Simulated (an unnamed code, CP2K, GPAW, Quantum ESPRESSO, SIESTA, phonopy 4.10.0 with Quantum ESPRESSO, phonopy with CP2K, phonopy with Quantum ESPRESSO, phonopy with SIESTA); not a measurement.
**Na3W (Pm-3m): modes at Γ in several programs**

Aim: the zone-centre modes of Na3W (Pm-3m) from the forces on displaced atoms, in more than one program.

Program: Quantum ESPRESSO 7.5. Level of theory: DFT PBEsol, scalar-relativistic, plane waves, PseudoDojo norm-conserving pseudopotentials (first level). Results are calculated unless marked as measured.

The structure was built from a prototype and need not be the compound's stable phase.

## Step 1: The starting structure

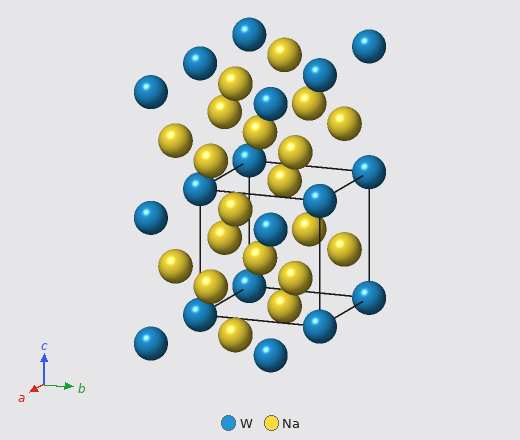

The starting structure, seen slightly off an axis (tungsten blue, sodium yellow). 2×1×2 cells are drawn. Some periodic images of atoms are drawn too.

Structure file:

```cif
data_structure
_symmetry_space_group_name_H-M 'Pm-3m'
_symmetry_Int_Tables_number 221
_cell_length_a 4.9560
_cell_length_b 4.9560
_cell_length_c 4.9560
_cell_angle_alpha 90.000
_cell_angle_beta 90.000
_cell_angle_gamma 90.000
_cell_volume 121.73
loop_
_atom_site_label
_atom_site_type_symbol
_atom_site_symmetry_multiplicity
_atom_site_Wyckoff_symbol
_atom_site_fract_x
_atom_site_fract_y
_atom_site_fract_z
_atom_site_occupancy
W1 W 1 a 0.00000 0.00000 0.00000 1
Na1 Na 3 c 0.00000 0.50000 0.50000 1
```

## Step 2: A probe with smearing

A cheap run with smearing and empty bands tells whether the crystal has a gap, which sets the smearing width and the k meshes later on.

This step: DFT PBEsol, scalar-relativistic, plane waves, PAW; PAW set soft_1 (unnamed code).

The input, input.yaml:

```yaml
crystal:
  lattice:
    - [4.95598704, 0.0, 0.0]
    - [0.0, 4.95598704, 0.0]
    - [0.0, 0.0, 4.95598704]
  atoms:
    - { symbol: W, position: [0.0, 0.0, 0.0] }
    - { symbol: Na, position: [0.0, 0.5, 0.5] }
    - { symbol: Na, position: [0.5, 0.0, 0.5] }
    - { symbol: Na, position: [0.5, 0.5, 0.0] }
kpoints:
  mp_grid: { grid: [4, 4, 4] }
hamiltonian:
  xc: pbesol
  pseudopotentials: { kind: paw, paw: { folder: soft_1 }, xc_functional: pbe }
scf:
  occupations: { method: gaussian, width: 0.1 }
output:
  forces: true
  stress: true
  eigenvalues: true
```

Command:

```bash
$ dft run input.yaml --threads 4 --pin off --max-ram 9216MiB --backend cpu --events-out ev --progress --plain --runs-dir out
```

Numbers of over 12 decimals in the logs are rounded to 6 here.

The program printed:

```text
Engine: dft, aarch64-unknown-linux-gnu
Pseudopotentials: kind: paw
Pseudopotential: W, paw, valence charge 14, recommended cutoff 420 eV (normal), soft_1/W.paw
Pseudopotential: Na, paw, valence charge 9, recommended cutoff 420 eV (normal), soft_1/Na.paw
Functional definition: PBEsol
  exchange = pbesol_x
  correlation = pbesol_c
Crystal: 4 atoms, lattice volume = 121.728 Å³
Basis set: ecut = 420 eV, 2373 PW (Γ), exchange–correlation on 72×72×72 points (8 copies of the dense FFT grid, shifted against one another)
Bands: 25, of which v1, the nominal top of the filled ones, is band 21 counted from 1 (20 counted from 0)
Symmetry: 48 space group operations
Space group: Pm-3m (ITA 221), of the structure as read, at distance tolerance 5.0e-5 Å
k-points: 10 of 64
Non-local potential: W, projectors of the file, l = 0: 3, l = 1: 2, l = 2: 2, l = 3: 1
Non-local potential: Na, projectors of the file, l = 0: 3, l = 1: 2, l = 2: 1
[...]
E_smearing   = -0.056986  (= −TS)
  E_closure    = -0.000000  (closes the sum)
  Σ components = -14677.945415   (vs F -14677.945415, Δ=0.00e0)
--- Forces (eV/Å), atoms counted from 1 ---
  atom   1  W     -0.00000000     0.00000000     0.00000000
  atom   2  Na     0.00000000     0.00000000     0.00000000
  atom   3  Na     0.00000000    -0.00000000    -0.00000000
  atom   4  Na     0.00000000    -0.00000000     0.00000000
  max |Σ_I F_I| component: 6.57e-29 eV/Å
--- Stress (GPa, compression-positive) ---
       -4.140761       0.000000       0.000000
        0.000000      -4.140761       0.000000
        0.000000       0.000000      -4.140761
  P = ⅓ Tr σ = -4.1408 GPa (-41.408 kbar)
--- Band table (eV; the first three rows and the last of 10) ---
  k-point 0: bands = [... 17 lower, 3.2086, 3.2086, 3.9243, 3.9243, 3.9243, 5.8942, 6.1233, 6.1233]
  k-point 1: bands = [... 17 lower, 3.0623, 3.2683, 3.7643, 3.7643, 3.9444, 4.3338, 6.6022, 6.6022]
  k-point 2: bands = [... 17 lower, 2.1953, 3.3302, 3.6334, 3.6334, 3.9647, 4.1216, 7.2628, 7.2628]
  k-point 9: bands = [... 17 lower, 3.0894, 3.0894, 3.0894, 4.2624, 4.2624, 4.6495, 4.6495, 4.6495]
[key lines of the parts left out:]
SCF converged after 10 iterations
Free energy (F): -14677.945415 eV
Fermi energy:    3.702504 eV
```

The job ended after 1.9 s (4 threads of Arm Neoverse V1, shared host; peak memory 0.35 GiB).

Numbers from this step:

```
pressure          : -4.141 GPa
volume per atom   : 30.43 Å³
gap on the k-mesh : 0 eV
```

No gap opens on this mesh, so smearing is kept; the start stands at -4.1 GPa.

## Step 3: The level's own cell, Quantum ESPRESSO PBEsol

A level has its own equilibrium cell, which is sought here; levels that aren't relaxed below take the first one's cell. Plane waves with PseudoDojo NC potentials: the basis doesn't move with the atoms and converges with the cutoff.

This step: DFT PBEsol, scalar-relativistic, plane waves, PseudoDojo norm-conserving pseudopotentials (Quantum ESPRESSO 7.5).

The input, relax.py:

```python
import os
import numpy as np
from ase.io import read, write
from ase.calculators.espresso import Espresso, EspressoProfile
from ase.constraints import FixSymmetry
from ase.optimize import BFGS
from ase.filters import FrechetCellFilter

def calculator(label):
    return Espresso(profile=EspressoProfile(command='mpirun -n 4 pw.x -nk 4', pseudo_dir=os.path.abspath('pseudo')), directory=label,
                    pseudopotentials={'W': 'W.upf', 'Na': 'Na.upf'}, kpts=(8, 8, 8),
                    input_data=dict(ecutwfc=92.0, ecutrho=368.0, occupations='smearing', smearing='fd', degauss=0.00735, conv_thr=1e-10,
                                    mixing_beta=0.7, electron_maxstep=200, tprnfor=True, tstress=True, disk_io='none'))

atoms = read('POSCAR')
atoms.set_constraint(FixSymmetry(atoms, symprec=1e-3))
atoms.calc = calculator('relax')
opt = BFGS(FrechetCellFilter(atoms), trajectory='relax.traj')
if not opt.run(fmax=0.002, steps=80):
    raise RuntimeError('relaxation not converged')
print('cell', atoms.cell.cellpar().round(4), 'volume per atom', round(atoms.get_volume() / len(atoms), 4))
```

The input, POSCAR:

```
W  Na
 1.0000000000000000
     4.9559870400000001    0.0000000000000000    0.0000000000000000
     0.0000000000000000    4.9559870400000001    0.0000000000000000
     0.0000000000000000    0.0000000000000000    4.9559870400000001
 W   Na 
   1   3
Direct
  0.0000000000000000  0.0000000000000000  0.0000000000000000
  0.0000000000000000  0.5000000000000000  0.5000000000000000
  0.5000000000000000  0.0000000000000000  0.5000000000000000
  0.5000000000000000  0.5000000000000000  0.0000000000000000
```

Command:

```bash
$ python relax.py
```

The program printed:

```text
[clock times left out]
Step          Energy          fmax
BFGS:    0    -5781.522063        0.740195
BFGS:    1    -5781.545243        0.723814
BFGS:    2    -5781.870227        0.336227
BFGS:    3    -5781.926916        0.141736
BFGS:    4    -5781.936676        0.015502
BFGS:    5    -5781.936779        0.000434
cell [ 4.5548  4.5548  4.5548 90.     90.     90.    ] volume per atom 23.6231
```

Hardware: 4 MPI ranks.

Step by step:

```
step  energy less that of the first step (eV)  volume (Å³)
   1                                   0.0000       121.73
   2                                  -0.0232       120.77
   3                                  -0.3482       103.94
   4                                  -0.4049        91.26
   5                                  -0.4146        94.85
   6                                  -0.4147        94.49
```

```
conventional cell, symmetrised  before  after   change
                         a (Å)   4.956  4.555   -8.1 %
                         b (Å)   4.956  4.555   -8.1 %
                         c (Å)   4.956  4.555   -8.1 %
              volume (Å³/atom)   30.43  23.62  -22.4 %
```

Final coordinates:

```
CELL_PARAMETERS angstrom
4.55476 0.00000 0.00000
0.00000 4.55476 0.00000
0.00000 0.00000 4.55476
ATOMIC_POSITIONS crystal
W 0.00000 0.00000 0.00000
Na 0.00000 0.50000 0.50000
Na 0.50000 0.00000 0.50000
Na 0.50000 0.50000 0.00000
```

Worked out from the results:

```yaml
volume_per_atom: 23.62 Å³
```

The cutoff is raised for this step, since the stress converges more slowly than the forces and a low one would shrink the cell.

## Step 4: Forces on displaced atoms, Quantum ESPRESSO PBEsol (own cell)

At the zone centre all cells move alike, so single atoms of the unit cell are moved, by 0.02 Å along the few directions that symmetry leaves unlike.

The input, forces.py:

```python
import os
import numpy as np
from ase.io import read, write
from ase.calculators.espresso import Espresso, EspressoProfile
from glob import glob

def calculator(label):
    return Espresso(profile=EspressoProfile(command='mpirun -n 4 pw.x -nk 4', pseudo_dir=os.path.abspath('pseudo')), directory=label,
                    pseudopotentials={'W': 'W.upf', 'Na': 'Na.upf'}, kpts=(8, 8, 8),
                    input_data=dict(ecutwfc=76.0, ecutrho=304.0, occupations='smearing', smearing='fd', degauss=0.00735, conv_thr=1e-10,
                                    mixing_beta=0.7, electron_maxstep=200, tprnfor=True, tstress=False, disk_io='none'))

forces = []
for name in sorted(glob('POSCAR-*')):
    atoms = read(name, format='vasp')
    atoms.calc = calculator(name.replace('POSCAR', 'disp'))
    forces.append(atoms.get_forces())
    print(name, 'energy', round(atoms.get_potential_energy(), 6), 'eV  largest force', round(float(abs(forces[-1]).max()), 5), 'eV/A', flush=True)
np.save('forces.npy', np.array(forces))
```

The input, POSCAR:

```
W  Na
 1.0000000000000000
     4.5547595000000003    0.0000000000000000    0.0000000000000000
     0.0000000000000000    4.5547595000000003    0.0000000000000000
     0.0000000000000000    0.0000000000000000    4.5547595000000003
 W   Na 
   1   3
Direct
  0.0000000000000000  0.0000000000000000  0.0000000000000000
  0.0000000000000000  0.5000000000000000  0.5000000000000000
  0.5000000000000000  0.0000000000000000  0.5000000000000000
  0.5000000000000000  0.5000000000000000  0.0000000000000000
```

The input, displace.py:

```python
import phonopy
from phonopy.interface.calculator import read_crystal_structure, write_supercells_with_displacements

cell, info = read_crystal_structure('POSCAR', interface_mode='vasp')
ph = phonopy.Phonopy(cell, supercell_matrix=[1, 1, 1], primitive_matrix='P')
ph.generate_displacements(distance=0.02)
write_supercells_with_displacements('vasp', ph.supercell, ph.supercells_with_displacements)
ph.save('phonopy_disp.yaml')
print(len(ph.supercells_with_displacements), 'displaced supercells of', len(ph.supercell), 'atoms')
```

Command:

```bash
$ python displace.py
$ python forces.py
```

The program printed:

```text
POSCAR-001 energy -5781.922861 eV  largest force 0.06719 eV/A
POSCAR-002 energy -5781.922905 eV  largest force 0.04328 eV/A
```

The largest force components lie between 0.043 and 0.067 eV/Å.

## Step 5: From forces to phonons, Quantum ESPRESSO PBEsol (own cell)

Forces over shifts give the constants, symmetry fills in the rest, and the drift of the forces is removed so that the acoustic modes vanish at Γ.

The input, phonons.py:

```python
import numpy as np
import phonopy

ph = phonopy.load('phonopy_disp.yaml', produce_fc=False, is_nac=False)
f = np.load('forces.npy')
ph.forces = f - f.mean(axis=1, keepdims=True)
ph.produce_force_constants()
ph.symmetrize_force_constants()
ph.run_qpoints([[0, 0, 0]])
print('THz', np.round(ph.qpoints.frequencies[0], 3))
ph.set_irreps([0, 0, 0], degeneracy_tolerance=0.05)
ph.show_irreps()
```

Command:

```bash
$ python phonons.py
```

The program printed:

```text
THz [-0.     0.     0.     3.735  3.735  3.735  5.747  5.747  5.747  6.901
  6.901  6.901]

-------------------------------
  Irreducible representations
-------------------------------
q-point: [0. 0. 0.]
Point group: m-3m
Point group at q-point: m-3m

Original rotation matrices:

     1         2         3         4         5         6
 --------  --------  --------  --------  --------  --------
  1  0  0  -1  0  0   0 -1  0   0  1  0  -1  0  0   1  0  0
  0  1  0   0 -1  0   1  0  0  -1  0  0   0 -1  0   0  1  0
  0  0  1   0  0 -1   0  0  1   0  0 -1   0  0  1   0  0 -1

     7         8         9        10        11        12
 --------  --------  --------  --------  --------  --------
  0  1  0   0 -1  0   1  0  0  -1  0  0   0 -1  0   0  1  0
 -1  0  0   1  0  0   0 -1  0   0  1  0  -1  0  0   1  0  0
  0  0  1   0  0 -1   0  0 -1   0  0  1   0  0 -1   0  0  1

    13        14        15        16        17        18
 --------  --------  --------  --------  --------  --------
 -1  0  0   1  0  0   0  1  0   0 -1  0   0  0  1   0  0 -1
  0  1  0   0 -1  0   1  0  0  -1  0  0   1  0  0  -1  0  0
  0  0 -1   0  0  1   0  0 -1   0  0  1   0  1  0   0 -1  0

    19        20        21        22        23        24
 --------  --------  --------  --------  --------  --------
  0  0  1   0  0 -1   0  0  1   0  0 -1   0  0  1   0  0 -1
  0 -1  0   0  1  0  -1  0  0   1  0  0   0  1  0   0 -1  0
  1  0  0  -1  0  0   0 -1  0   0  1  0  -1  0  0   1  0  0

    25        26        27        28        29        30
 --------  --------  --------  --------  --------  --------
  0  0 -1   0  0  1   0  0 -1   0  0  1   0  0 -1   0  0  1
  1  0  0  -1  0  0   0 -1  0   0  1  0  -1  0  0   1  0  0
  0 -1  0   0  1  0  -1  0  0   1  0  0   0  1  0   0 -1  0

    31        32        33        34        35        36
 --------  --------  --------  --------  --------  --------
  0  0 -1   0  0  1   0  1  0   0 -1  0   1  0  0  -1  0  0
[...]
37        38        39        40        41        42
 --------  --------  --------  --------  --------  --------
[...]
43        44        45        46        47        48
 --------  --------  --------  --------  --------  --------
[...]
Transformation matrix:

 1.000  0.000  0.000
 0.000  1.000  0.000
 0.000  0.000  1.000

Rotation matrices after transformation matrix:

     E         i        C4        S4       C4^2       sgh
 --------  --------  --------  --------  --------  --------
[...]
C4        S4       C4^2       sgh       C2        sgd
 --------  --------  --------  --------  --------  --------
[...]
C4^2       sgh       C2        sgd       C3        S6
 --------  --------  --------  --------  --------  --------
[...]
C2        sgd       C3        S6        C4        S4
 --------  --------  --------  --------  --------  --------
[...]
C3        S6        C2        sgd       C3        S6
 --------  --------  --------  --------  --------  --------
[...]
C4        S4        C3        S6        C4        S4
 --------  --------  --------  --------  --------  --------
[...]
0  1  0   0 -1  0   0  0  1   0  0 -1   0  0  1   0  0 -1
  1  0  0  -1  0  0   1  0  0  -1  0  0   0 -1  0   0  1  0

    C3        S6        C2        sgd       C3        S6
 --------  --------  --------  --------  --------  --------
  0 -1  0   0  1  0  -1  0  0   1  0  0   0 -1  0   0  1  0
  0  0  1   0  0 -1   0  0  1   0  0 -1   0  0 -1   0  0  1
 -1  0  0   1  0  0   0  1  0   0 -1  0   1  0  0  -1  0  0

    C2        sgd       C3        S6        C4        S4
 --------  --------  --------  --------  --------  --------
 -1  0  0   1  0  0   0  1  0   0 -1  0   1  0  0  -1  0  0
  0  0 -1   0  0  1   0  0 -1   0  0  1   0  0 -1   0  0  1
  0 -1  0   0  1  0  -1  0  0   1  0  0   0  1  0   0 -1  0

Character table:

  1 (  -0.000): T1u
    ( 3,   0.0) ( 3, 180.0) ( 1,   0.0) ( 1, 180.0) ( 1, 180.0) ( 1,   0.0)
    ( 1,   0.0) ( 1, 180.0) ( 1, 180.0) ( 1,   0.0) ( 1, 180.0) ( 1,   0.0)
    ( 1, 180.0) ( 1,   0.0) ( 1, 180.0) ( 1,   0.0) ( 0,   0.0) ( 0,   0.0)
    ( 1, 180.0) ( 1,   0.0) ( 0,   0.0) ( 0,   0.0) ( 1,   0.0) ( 1, 180.0)
    ( 0,   0.0) ( 0,   0.0) ( 1, 180.0) ( 1,   0.0) ( 0,   0.0) ( 0,   0.0)
    ( 1,   0.0) ( 1, 180.0) ( 0,   0.0) ( 0,   0.0) ( 1,   0.0) ( 1, 180.0)
    ( 0,   0.0) ( 0,   0.0) ( 1, 180.0) ( 1,   0.0) ( 0,   0.0) ( 0,   0.0)
    ( 1, 180.0) ( 1,   0.0) ( 0,   0.0) ( 0,   0.0) ( 1,   0.0) ( 1, 180.0)

  4 (   3.735): T1u
    ( 3,   0.0) ( 3, 180.0) ( 1,   0.0) ( 1, 180.0) ( 1, 180.0) ( 1,   0.0)
    ( 1,   0.0) ( 1, 180.0) ( 1, 180.0) ( 1,   0.0) ( 1, 180.0) ( 1,   0.0)
    ( 1, 180.0) ( 1,   0.0) ( 1, 180.0) ( 1,   0.0) ( 0,   0.0) ( 0,   0.0)
    ( 1, 180.0) ( 1,   0.0) ( 0,   0.0) ( 0,   0.0) ( 1,   0.0) ( 1, 180.0)
    ( 0,   0.0) ( 0,   0.0) ( 1, 180.0) ( 1,   0.0) ( 0,   0.0) ( 0,   0.0)
    ( 1,   0.0) ( 1, 180.0) ( 0,   0.0) ( 0,   0.0) ( 1,   0.0) ( 1, 180.0)
    ( 0,   0.0) ( 0,   0.0) ( 1, 180.0) ( 1,   0.0) ( 0,   0.0) ( 0,   0.0)
    ( 1, 180.0) ( 1,   0.0) ( 0,   0.0) ( 0,   0.0) ( 1,   0.0) ( 1, 180.0)

  7 (   5.747): T2u
[...]
10 (   6.901): T1u
    ( 3,   0.0) ( 3, 180.0) ( 1,   0.0) ( 1, 180.0) ( 1, 180.0) ( 1,   0.0)
    ( 1,   0.0) ( 1, 180.0) ( 1, 180.0) ( 1,   0.0) ( 1, 180.0) ( 1,   0.0)
    ( 1, 180.0) ( 1,   0.0) ( 1, 180.0) ( 1,   0.0) ( 0,   0.0) ( 0,   0.0)
    ( 1, 180.0) ( 1,   0.0) ( 0,   0.0) ( 0,   0.0) ( 1,   0.0) ( 1, 180.0)
    ( 0,   0.0) ( 0,   0.0) ( 1, 180.0) ( 1,   0.0) ( 0,   0.0) ( 0,   0.0)
    ( 1,   0.0) ( 1, 180.0) ( 0,   0.0) ( 0,   0.0) ( 1,   0.0) ( 1, 180.0)
    ( 0,   0.0) ( 0,   0.0) ( 1, 180.0) ( 1,   0.0) ( 0,   0.0) ( 0,   0.0)
    ( 1, 180.0) ( 1,   0.0) ( 0,   0.0) ( 0,   0.0) ( 1,   0.0) ( 1, 180.0)
```

Numbers from this step:

* highest optical zone-centre mode (no LO-TO term): 230.2 cm⁻¹
* lowest optical zone-centre mode: 124.6 cm⁻¹

No LO-TO term; unit eigenvectors of the mass-weighted matrix. Modes at Γ, with each element's share of the kinetic energy:

```
mode  frequency (cm⁻¹)  symmetry  W %  Na %
   1               0.0       T1u   73    27
   2               0.0       T1u   73    27
   3               0.0       T1u   73    27
   4             124.6       T1u   25    75
   5             124.6       T1u   25    75
   6             124.6       T1u   25    75
   7             191.7       T2u    0   100
   8             191.7       T2u    0   100
   9             191.7       T2u    0   100
  10             230.2       T1u    3    97
  11             230.2       T1u    3    97
  12             230.2       T1u    3    97
```

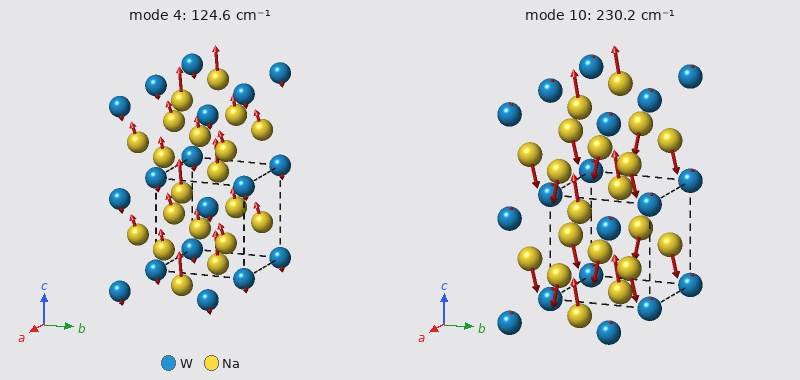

Displacement patterns of modes 4 and 10 at Γ; arrows are exaggerated. 2×1×2 cells are drawn. Some periodic images of atoms are drawn too.

The lowest optical mode at Γ lies at 125 cm⁻¹.

## Step 6: Displaced cells, SIESTA PBEsol DZP

Strictly confined atomic orbitals (DZP) keep the basis small; forces then carry an error of the basis and a ripple from the real-space grid.

This step: DFT PBEsol, numerical atomic orbitals (DZP), PseudoDojo norm-conserving pseudopotentials converted to PSML (SIESTA 5.4.2).

The input, forces.py:

```python
import os
import numpy as np
from ase.io import read, write
from ase.units import Rydberg
from ase.calculators.siesta import Siesta
from ase.calculators.siesta.parameters import Species
from glob import glob

def calculator(label):
    return Siesta(label='siesta', directory=label, command='mpirun -n 4 siesta < PREFIX.fdf > PREFIX.out', xc='PBEsol', basis_set='DZP',
                  energy_shift=0.002 * Rydberg, mesh_cutoff=800 * Rydberg, spin='non-polarized', pseudo_path=os.path.abspath('pseudo'), symlink_pseudos=True,
                  species=[Species(symbol=e, basis_set='DZP', pseudopotential=e + '.psml') for e in ['W', 'Na']],
                  fdf_arguments={'kgrid.MonkhorstPack': ['10 0 0 0.0', '0 10 0 0.0', '0 0 10 0.0'], 'SCF.DM.Tolerance': 1e-6, 'MaxSCFIterations': 200, 'SCF.MustConverge': True,
                                 'ElectronicTemperature': '0.1 eV', 'SCF.Mixer.Weight': 0.2, 'SCF.Mixer.History': 8, 'Diag.ParallelOverK': True,
                                 'Grid.CellSampling': ['0.5 0.5 0.0', '0.5 0.0 0.5', '0.0 0.5 0.5']})

forces = []
for name in sorted(glob('POSCAR-*')):
    atoms = read(name, format='vasp')
    atoms.calc = calculator(name.replace('POSCAR', 'disp'))
    forces.append(atoms.get_forces())
    print(name, 'energy', round(atoms.get_potential_energy(), 6), 'eV  largest force', round(float(abs(forces[-1]).max()), 5), 'eV/A', flush=True)
np.save('forces.npy', np.array(forces))
```

POSCAR is that of step 4.

displace.py is that of step 4.

Command:

```bash
$ python displace.py
$ python forces.py
```

The program printed:

```text
POSCAR-001 energy -5780.897355 eV  largest force 0.07642 eV/A
POSCAR-002 energy -5780.897636 eV  largest force 0.03925 eV/A
```

Hardware: 4 MPI ranks.

Worked out from the results:

* net force left over, by displaced cell: 6.00e-5, 1.00e-5 eV/Å

The largest force components lie between 0.039 and 0.076 eV/Å.

(Continued in part 2 of 2.)

[Host names and launcher messages were left out of these logs when they were recorded.]

[Logs are printed without paths, hosts, clocks, repeated set-up lines and the standing remarks that a program may print on its own settings, such as how far it seeks lower states.]

[Hosts, paths, dates, database ids (printed as entryN), source tags and the programs' standing remarks are cut or masked in the printed files.]
